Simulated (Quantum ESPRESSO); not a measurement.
# Electron bands of SiF

A single layer of SiF with a hexagonal cell, 4.0 Å from its lowest to its highest nuclei; a = 3.968 Å in the plane. The bands below were calculated in Quantum ESPRESSO with the PBE functional (a plane-wave cutoff of 980 eV). Dots are the computed points. Zero is the top of the valence band.

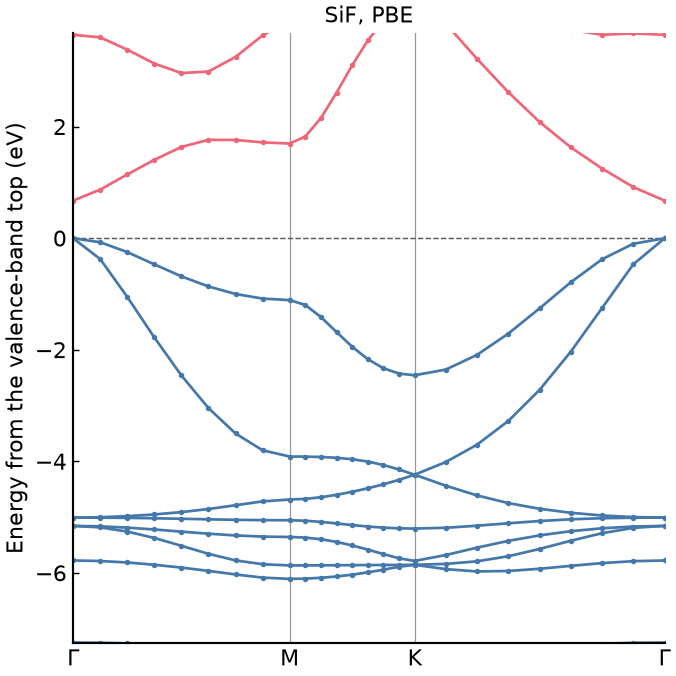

Both band edges lie at Γ on this path. The gap is 0.68 eV and direct on this path, to within 0.01 eV. The top valence bands (7 of them) reach down to −6.1 eV. Gaps from PBE tend to fall short of measured ones, often by a third or more.

| point | highest filled (eV) | lowest empty (eV) | difference (eV) |
| --- | --- | --- | --- |
| Γ | 0.00 | 0.68 | 0.68 |
| M | −1.11 | 1.70 | 2.81 |
| K | −2.45 | 4.41 | 6.87 |

Some of these levels lie outside the frame of the plot.

Wall times in the study that this comes from, which may hold more runs than are used here (Quantum ESPRESSO's pw.x, PBE, SiF, 4 atoms, cutoff 72 Ry), all on 4 MPI ranks of Arm Neoverse V2, shared host:

| run | k-mesh | wall time |
| --- | --- | --- |
| SCF | 9×9×1 | 14 s |
| bands at fixed density | – | 11 s |

Each time is that of one step. Some steps read the files of earlier runs, which need not all be listed here.

[This study's Quantum ESPRESSO runs used version 7.5.]
